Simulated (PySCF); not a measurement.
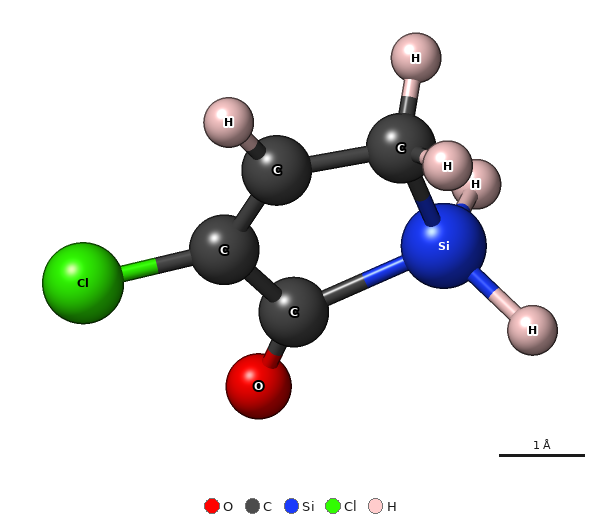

Figure 1. The structure (ball-and-stick view, seen at a tilt).

## C₄H₅ClOSi: core-level calculation

System: C₄H₅ClOSi, SMILES O=C1[SiH2]CC=C1Cl.
Method: delta-SCF UKS B3LYP, pcX-2 on the ionised atom, pcseg-1 elsewhere, spin-free X2C (PySCF 2.14.0).

Figures and captions count atoms from 1; the log counts them from 0 in places.

The input
```
{"job": {"kind": "xps", "xc": "B3LYP"}, "charge": 0, "multiplicity": 1}
O      2.293429    -1.192259    -0.792738
C      1.279349    -0.648451    -0.433155
Si    -0.427064    -1.393141     0.113689
C     -1.217714     0.315049     0.362027
C     -0.104976     1.285470     0.074637
C      1.103097     0.829588    -0.315430
Cl     2.440960     1.842113    -0.683171
H     -0.303784    -2.175098     1.376969
H     -1.067168    -2.219653    -0.948002
H     -1.610701     0.466834     1.381488
H     -2.067493     0.495976    -0.318531
H     -0.276434     2.362171     0.177616
```

The first line tells a small driver script what to run in PySCF; the rest is the geometry in Å.

Command:
```bash
OMP_NUM_THREADS=1 python <driver script> task.json out
```

Log
```
ground state, core basis on atom 0 (O), 162 functions
  cycle   1  E = -982.10098068  |g| = 8.67e-01
  cycle   2  E = -981.28510891  |g| = 2.13e+00
  cycle   3  E = -982.24382086  |g| = 1.83e-01
  cycle   4  E = -982.24726108  |g| = 1.46e-01
  cycle   5  E = -982.25252948  |g| = 4.25e-02
  cycle   6  E = -982.25297789  |g| = 1.20e-02
  cycle   7  E = -982.25301231  |g| = 3.16e-03
  cycle   8  E = -982.25301653  |g| = 1.00e-03
  cycle   9  E = -982.25301781  |g| = 3.17e-04
  E(ground) = -982.25289354 Eh
hole in O 1s of atom 0
  cycle   1  E = -961.65695528  |g| = 2.23e+00
[... 10 cycles left out ...]
  E(ion) = -962.50753573 Eh   <S^2> = 0.7615   hole on atom = 1.000   binding energy = 537.299 eV
ground state, core basis on atom 1 (C), 162 functions
[... 6 cycles left out ...]
  E(ground) = -982.23017274 Eh
hole in C 1s of atom 1
[... 12 cycles left out ...]
  E(ion) = -971.46774792 Eh   <S^2> = 0.7701   hole on atom = 1.000   binding energy = 292.860 eV
ground state, core basis on atom 2 (Si), 173 functions
[... 6 cycles left out ...]
  E(ground) = -982.29186227 Eh
hole in Si 1s of atom 2
[... 11 cycles left out ...]
  E(ion) = -914.47499393 Eh   <S^2> = 0.7520   hole on atom = 1.000   binding energy = 1845.391 eV
hole in Si 2p of atom 2
[... 10 cycles left out ...]
  E(ion) = -978.35175188 Eh   <S^2> = 0.7537   hole on atom = 1.002   binding energy = 107.216 eV
  2p3/2 = 106.997 eV   2p1/2 = 107.615 eV
ground state, core basis on atom 3 (C), 162 functions
[... 6 cycles left out ...]
  E(ground) = -982.22537452 Eh
hole in C 1s of atom 3
[... 10 cycles left out ...]
  E(ion) = -971.52969669 Eh   <S^2> = 0.7599   hole on atom = 1.000   binding energy = 291.044 eV
ground state, core basis on atom 4 (C), 162 functions
[... 6 cycles left out ...]
  E(ground) = -982.22690370 Eh
hole in C 1s of atom 4
[... 12 cycles left out ...]
  E(ion) = -971.52340352 Eh   <S^2> = 0.7797   hole on atom = 1.000   binding energy = 291.257 eV
ground state, core basis on atom 5 (C), 162 functions
[... 5 cycles left out ...]
  E(ground) = -982.22824071 Eh
hole in C 1s of atom 5
[... 11 cycles left out ...]
  E(ion) = -971.49683231 Eh   <S^2> = 0.7742   hole on atom = 1.000   binding energy = 292.016 eV
ground state, core basis on atom 6 (Cl), 173 functions
[... 7 cycles left out ...]
  E(ground) = -982.41149798 Eh
hole in Cl 1s of atom 6
[... 12 cycles left out ...]
  E(ion) = -878.54015136 Eh   <S^2> = 0.7513   hole on atom = 1.000   binding energy = 2826.483 eV
hole in Cl 2p of atom 6
  cycle   1  E = -974.35523945  |g| = 1.66e+00
  cycle   2  E = -973.64726817  |g| = 1.65e+00
  cycle   3  E = -974.45577033  |g| = 8.44e-01
  cycle   4  E = -974.79294624  |g| = 2.44e-01
  cycle   5  E = -974.80328399  |g| = 2.01e-01
  cycle   6  E = -974.81974392  |g| = 5.57e-02
  cycle   7  E = -974.82103237  |g| = 1.37e-02
  cycle   8  E = -974.82111986  |g| = 4.96e-03
  cycle   9  E = -974.82113412  |g| = 1.56e-03
  cycle  10  E = -974.82113470  |g| = 4.14e-04
  E(ion) = -974.82109288 Eh   <S^2> = 0.7529   hole on atom = 1.001   binding energy = 206.545 eV
  2p3/2 = 205.833 eV   2p1/2 = 207.491 eV
```

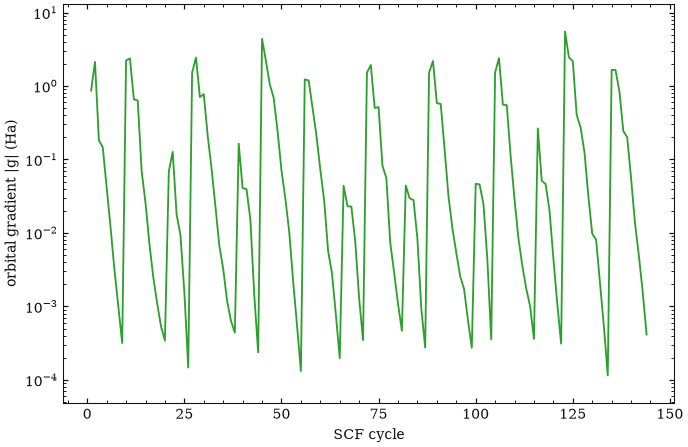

Figure 2. Convergence of the self-consistent field: orbital gradient |g| against the SCF cycle. All cycles printed in the log are drawn one after another.

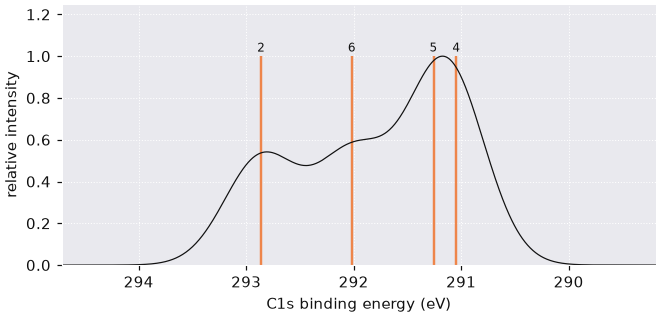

Figure 3. C1s binding energies by ΔSCF of the atoms computed, labelled by atom number, with a Gaussian envelope of 0.8 eV full width. They run from 291.04 eV (atom 4) to 292.86 eV (atom 2).

Key numbers

- outcome: converged
- hardware: 1 CPU thread, shared host
- wall time: 2.5 min
- peak memory: 0.85 GiB

Hardware used: one thread of Arm Neoverse N1. The machine was shared with other jobs.
